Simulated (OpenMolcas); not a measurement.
Single-point calculation, with input and output: F₂

The run: single-point calculation of F₂, multiplicity 3. Method and program: HF/cc-pVTZ, UHF (OpenMolcas 26.06).

The geometry is that of the parent species in another charge or spin state. The geometry comes from this level: PBE0-D4/def2-TZVP.

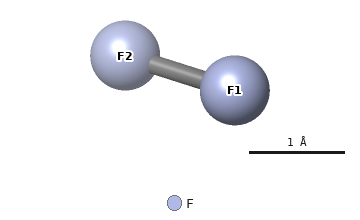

*The structure (ball-and-stick view, seen at a tilt; atoms are numbered from 1 in the order of the input).*

### The input
```
&gateway
 baslib
 $CurrDir
 coord
 2
 angstrom
 F       -0.583900       0.212400      -0.295000
 F        0.583900      -0.212400       0.295000
 basis
 cc-pVTZ
 group
 NoSym

&seward

&scf
 uhf
 spin
 3
 thresholds
 1e-10 1e-07 1e-07 1e-05
 prorbitals
 1 1
```

Command:
```bash
export MOLCAS_MEM=1860
pymolcas calc.input > calc.log
```

### The program's output
```
--- Start Module: gateway ---

                                              &GATEWAY

                       available to each process: 1.9 GB of memory, 1 thread

 Basis Set     1 Label: F.CC-PVTZ
 Basis set is read from library:.
 basistype.tbl is not found

++    Symmetry information:
      ---------------------

                    Character Table for C1

                             E
                    a        1  x, y, xy, Rz, z, xz, Ry, yz, Rx, I
--

++    Basis set information:
      ----------------------

      Basis set label: F.CC-PVTZ.........

      Electronic valence basis set:
      ------------------
      Associated Effective Charge   9.000000 au
      Associated Actual Charge      9.000000 au
      Nuclear Model: Point charge

      Shell  nPrim  nBasis  Cartesian Spherical Contaminant
         s      10       4        X
         p       5       3        X
         d       2       2                 X
         f       1       1                 X
--

++    Molecular structure info:
      -------------------------

                    ************************************************
                    **** Cartesian Coordinates / bohr, angstrom ****
                    ************************************************

     Center  Label                x              y              z                     x              y              z
        1      F1              -1.103411       0.401378      -0.557469             -0.583900       0.212400      -0.295000
        2      F2               1.103411      -0.401378       0.557469              0.583900      -0.212400       0.295000
--

            Nuclear Potential Energy             31.15945074 au

--- Stop Module: gateway /rc=_RC_ALL_IS_WELL_ ---

--- Start Module: seward ---

                                              &SEWARD

                       available to each process: 1.9 GB of memory, 1 thread

               SEWARD will generate:
                  Multipole Moment integrals up to order  2
                  Kinetic Energy integrals
                  Nuclear Attraction integrals (point charge)
                  One-Electron Hamiltonian integrals
                  Velocity integrals
                  Orbital angular momentum around ( -0.0000   0.0000  -0.0000 )
                  Velocity quadrupole around ( -0.0000   0.0000  -0.0000 )
                  Two-Electron Repulsion integrals

                   Integrals are discarded if absolute value <: 1.00E-14
                   Integral cutoff threshold is set to       <: 1.00E-16

            Nuclear Potential Energy             31.15945074 au

      Basis set specifications :
      Symmetry species         a
      Basis functions           60

--- Stop Module: seward /rc=_RC_ALL_IS_WELL_ ---

--- Start Module: scf ---

                                                &SCF

                       available to each process: 1.9 GB of memory, 1 thread

++    Input section:
      --------------

      Header of the integral files:

      Cartesian coordinates in angstrom:
      -----------------------------------------------------
      No.  Label        X            Y            Z
      -----------------------------------------------------
       1   F1        -0.58390000   0.21240000  -0.29500000
       2   F2         0.58390000  -0.21240000   0.29500000
      -----------------------------------------------------
      Nuclear repulsion energy =   31.15945074
--

++    Orbital specifications:
      -----------------------

      Symmetry species               1
                                     a
      Frozen orbitals                0
      Start temperature = 0.500
      End temperature   = 0.010
      Temperature Factor= 0.460
      Deleted orbitals               0
      Total number of orbitals      60
      Number of basis functions     60
--

      Molecular charge                           0.000

++    Optimization specifications:
      ----------------------------

      SCF Algorithm: Conventional USCF
      D(i)-D(i-1) density differences are used
      Number of density matrices in core                 5
      Maximum number of NDDO SCF iterations            400
      Maximum number of HF SCF iterations              400
      Threshold for SCF energy change             1.00E-10
      Threshold for density matrix                1.00E-07
      Threshold for Fock matrix                   1.00E-07
      Threshold for linear dependence             1.00E-09
      Threshold at which DIIS is turned on        1.50E-01
      Maximum depth in the DIIS procedure                5
      Maximum depth in the BFGS Hessian update          30
      Threshold at which QNR/C2DIIS is turned on  7.50E-02
      Threshold for Norm(delta) (QNR/C2DIIS)      1.00E-05
      All orbitals punched on: UHFORB
--

      Input vectors read from INPORB
      Orbital file label: *Guess orbitals

++ Convergence information
                               UHF SCF        iterations: Energy and convergence statistics

Iter     Tot. SCF        One-elec.       Two-elec.     Energy      Max Dij or  Max Fij      DNorm      TNorm      AccCon     Time
         Energy          Energy          Energy        Change      Delta Norm                                                in Sec.
   1  -197.719692509  -340.233873854   111.354730604   0.00E+00    1.25E-01*   1.72E+00*    6.45E+00   9.96E+01   None         0.
   2  -197.781984204  -338.485504671   109.544069726  -6.23E-02*   5.26E-02*   5.50E-02*    1.86E+00   9.90E+01   EDIIS        0.
   3  -198.388686532  -340.607216579   111.059079307  -6.07E-01*   5.21E-02*   7.00E-02*    1.23E+00   9.97E+01   EDIIS        0.
   4  -198.483885196  -339.839873339   110.196537403  -9.52E-02*   2.25E-02*   1.77E-02*    3.87E-01   9.94E+01   EDIIS        0.
   5  -198.487541669  -340.207496160   110.560503750  -3.66E-03*   1.40E-02*   1.12E-02*    1.84E-01   9.95E+01   EDIIS        0.
   6  -198.487824569  -340.046151098   110.398875788  -2.83E-04*   4.48E-03*   3.56E-03*    5.94E-02   9.94E+01   EDIIS        0.
   7  -198.487883313  -340.113963574   110.466629521  -5.87E-05*   2.84E-03*   2.27E-03*    3.65E-02   9.95E+01   EDIIS        0.
   8  -198.487895942  -340.083410464   110.436063781  -1.26E-05*   9.64E-04*   7.69E-04*    1.19E-02   9.94E+01   EDIIS        0.
   9  -198.487898713  -340.096016757   110.448667304  -2.77E-06*   5.99E-04*   4.78E-04*    7.47E-03   9.95E+01   EDIIS        0.
  10  -198.487899411  -340.090260138   110.442909987  -6.98E-07*   2.14E-04*   1.71E-04*    2.73E-03   9.95E+01   EDIIS        0.
  11  -198.518804067  -340.092690629   110.414435821  -3.09E-02*   2.86E-02*   2.58E-02*    6.39E-01   9.95E+01   EDIIS        0.
  12  -198.630545077  -340.184596744   110.394600926  -1.12E-01*   4.55E-02*   3.60E-02*    7.53E-01   9.95E+01   EDIIS        0.
  13  -198.635112782  -340.233506654   110.438943131  -4.57E-03*   1.76E-02*   1.40E-02*    2.13E-01   9.95E+01   EDIIS        0.

       Fermi aufbau procedure completed!
      nOcc(alpha)=   10
      nOcc(beta) =    8

  14  -198.635796247  -340.225014999   110.429768011  -6.83E-04*   1.95E-03*   1.06E-02*    8.66E-02   9.95E+01   c2DIIS       0.
  15  -198.635940810  -340.236046323   110.440654772  -1.45E-04*   1.77E-03*   8.10E-04*    1.19E-02   9.95E+01   QNRc2DIIS    0.
  16  -198.635942867  -340.229213105   110.433819497  -2.06E-06*   1.58E-03*   3.06E-04*    5.81E-03   9.95E+01   QNRc2DIIS    0.
  17  -198.635943478  -340.231565303   110.436171085  -6.11E-07*   1.19E-04*   5.47E-05*    4.67E-03   9.95E+01   QNRc2DIIS    0.
  18  -198.635943489  -340.231202677   110.435808447  -1.13E-08*   5.83E-05*   1.43E-05*    3.43E-04   9.95E+01   QNRc2DIIS    0.
  19  -198.635943490  -340.231235256   110.435841025  -1.28E-09*   4.83E-06    1.21E-06*    1.69E-04   9.95E+01   QNRc2DIIS    0.
  20  -198.635943490  -340.231237731   110.435843500  -9.24E-12    4.91E-07    1.41E-07*    1.34E-05   9.95E+01   QNRc2DIIS    0.
  21  -198.635943490  -340.231237685   110.435843453  -4.83E-13    1.54E-07    4.40E-08     1.24E-06   9.95E+01   QNRc2DIIS    0.

       Convergence after  21 Iterations
--

 *****************************************************************************************************************************
 *                                             SCF/KS-DFT Program, Final results                                             *
 *                                                       Final Results                                                       *
 *****************************************************************************************************************************

::    Total SCF energy                               -198.6359434905
      One-electron energy                            -340.2312376846
      Two-electron energy                             110.4358434533
      Nuclear repulsion energy                         31.1594507408
      Kinetic energy (interpolated)                   199.2914232060
      Virial theorem                                    0.9967109487
      Total spin, S(S+1)                                2.0371697556
      Total spin, S                                     1.0123391669
      Max non-diagonal density matrix element           0.0000000701
      Max non-diagonal Fock matrix element              0.0000000110

      All orbitals with orbital energies smaller than  E(LUMO)+0.5 are printed

++    Molecular orbitals:
      -------------------

      Title: UHF orbitals (alpha)

      Molecular orbitals for symmetry species 1: a

          Orbital            1         2         3         4         5         6         7         8         9        10
          Energy          -26.4266  -26.4265   -1.8688   -1.5945   -0.9766   -0.8949   -0.8335   -0.7506   -0.6829   -0.5567
          Occ. No.          1.0000    1.0000    1.0000    1.0000    1.0000    1.0000    1.0000    1.0000    1.0000    1.0000

          Orbital           11        12        13        14        15        16        17
          Energy            0.7839    0.8376    0.8657    0.9528    0.9680    0.9929    1.1402
          Occ. No.          0.0000    0.0000    0.0000    0.0000    0.0000    0.0000    0.0000

--

      All orbitals with orbital energies smaller than  E(LUMO)+0.5 are printed

++    Molecular orbitals:
      -------------------

      Title: UHF orbitals (beta)

      Molecular orbitals for symmetry species 1: a

          Orbital            1         2         3         4         5         6         7         8         9        10
          Energy          -26.3559  -26.3555   -1.6605   -1.3660   -0.7712   -0.6837   -0.6086   -0.5466   -0.0172    0.2315
          Occ. No.          1.0000    1.0000    1.0000    1.0000    1.0000    1.0000    1.0000    1.0000    0.0000    0.0000

--

++    Molecular charges:
      ------------------

      Mulliken charges per centre and basis function type
      ---------------------------------------------------

                            F1                      F2
                     alpha        beta       alpha        beta
      1s           1.9937      1.9713      1.9937      1.9713
      2px          1.0001      0.5150      1.0001      0.5150
      2pz          0.9988      0.6694      0.9988      0.6694
      2py          0.9986      0.8322      0.9986      0.8322
      3d2+         0.0021      0.0034      0.0021      0.0034
      3d1+         0.0028      0.0032      0.0028      0.0032
      3d0          0.0010      0.0016      0.0010      0.0016
      3d1-         0.0006      0.0013      0.0006      0.0013
      3d2-         0.0020      0.0023      0.0020      0.0023
      4f3+         0.0001      0.0001      0.0001      0.0001
      4f2+         0.0001      0.0001      0.0001      0.0001
      4f1+         0.0001      0.0001      0.0001      0.0001
      4f0          0.0000      0.0000      0.0000      0.0000
      4f1-         0.0000      0.0000      0.0000      0.0000
      4f2-         0.0000      0.0001      0.0000      0.0001
      4f3-         0.0001      0.0001      0.0001      0.0001
      Total        5.0000      4.0000      5.0000      4.0000
      Total              9.0000                  9.0000

      Charge           -0.0000                 -0.0000

      Total electronic charge=   18.000000

      Total            charge=   -0.000000
--

++    Molecular orbitals:
      -------------------

      Title: Natural orbitals

      Molecular orbitals for symmetry species 1: a

          Orbital            1         2         3         4         5         6         7         8         9        10
          Energy          -26.3568  -26.3597   -0.6452   -0.8018   -1.5080   -1.5990   -1.0202   -0.7103   -0.3681   -0.1470
          Occ. No.          2.0000    2.0000    1.9994    1.9994    1.9994    1.9993    1.9958    1.9880    1.0000    1.0000

          Orbital           11        12        13        14        15        16        17        18        19        20
          Energy            1.0040    1.8340    1.7132    2.3321    1.1630    1.3865    8.7289    8.9914    0.9074    1.0041
          Occ. No.          0.0120    0.0042    0.0007    0.0006    0.0006    0.0006    0.0000    0.0000    0.0000    0.0000

          Orbital           21        22        23        24        25        26        27        28        29        30
          Energy            2.1454    2.7224    5.2822    2.3437    2.7414    4.6707    2.8445    4.1202    2.0738    2.3342
          Occ. No.          0.0000    0.0000    0.0000    0.0000    0.0000    0.0000    0.0000    0.0000    0.0000    0.0000

          Orbital           31        32        33        34        35        36        37        38        39        40
          Energy            6.6276    2.8590    4.3963    5.7258    4.5726    8.0439    5.1015    6.5611    7.6239    6.7407
          Occ. No.          0.0000    0.0000    0.0000    0.0000    0.0000    0.0000    0.0000    0.0000    0.0000    0.0000

          Orbital           41        42        43        44        45        46        47        48        49        50
          Energy            6.7573    6.6559    7.3489    7.4971    8.7043    7.0604    9.2742    7.6276    8.4195    9.4713
          Occ. No.          0.0000    0.0000    0.0000    0.0000    0.0000    0.0000    0.0000    0.0000    0.0000    0.0000

          Orbital           51        52        53        54        55        56        57
          Energy            7.1218    7.7569    7.5191    7.3294    7.4761    7.9010    8.7025
          Occ. No.          0.0000    0.0000    0.0000    0.0000    0.0000    0.0000    0.0000

--

++    Molecular properties:
      ---------------------

      Charge (e):
                      =   -0.0000
      Dipole Moment (debye):
      Origin of the operator (angstrom)=   -0.0000    0.0000   -0.0000
                   X=  6.9492E-13               Y= -2.4902E-13               Z=  3.3708E-13           Total=  8.1151E-13
      Quadrupole Moment (debye*angstrom):
      Origin of the operator (angstrom)=   -0.0000    0.0000   -0.0000
                  XX= -9.3221E+00              XY=  1.6190E-01              XZ= -2.2896E-01              YY= -9.3375E+00
                  YZ= -2.0585E-01              ZZ= -9.1917E+00
      In traceless form (debye*angstrom)
                  XX= -5.7500E-02              XY=  2.4284E-01              XZ= -3.4344E-01              YY= -8.0607E-02
                  YZ= -3.0877E-01              ZZ=  1.3811E-01
--

--- Stop Module: scf /rc=_RC_ALL_IS_WELL_ ---
--- Module scf spent 1 second ---

.##################.
.# Happy landing! #.
.##################.

    Timing: Wall=2.73 User=2.17 System=0.55
```

### Summary

- outcome: converged
- total energy: −198.635943 hartree
- basis functions: 60
- ⟨S²⟩: 2.037
- dipole moment: 0.00 debye
- hardware: 1 thread of Arm Neoverse V2, 24 GiB of memory available, shared host
- wall time: 2.9 s
- peak memory: 0.39 GiB

The record of the run, not the program, notes: the Hartree-Fock reference is not the lowest state of its kind.
